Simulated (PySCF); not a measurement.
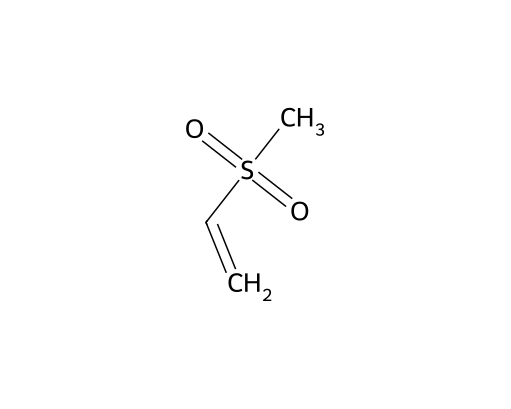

Figure made from data computed with PySCF.

A structural formula.

Question: Give its SMILES.

Answer: C=CS(C)(=O)=O

Question: Give the formula, hydrogens included.

Answer: C3H6O2S.

Question: An optimisation with PBE0-D3(BJ)/def2-SVP gave a structure of which point group?

Answer: C1. Other conformers may differ.

Timing: the PBE0-D3(BJ)/def2-SVP geometry optimisation behind this (12 atoms in its input) took 76 s (wall time) on one thread of Arm Neoverse N1, with a peak memory of 0.5 GiB. The host was shared, so the time is rough.
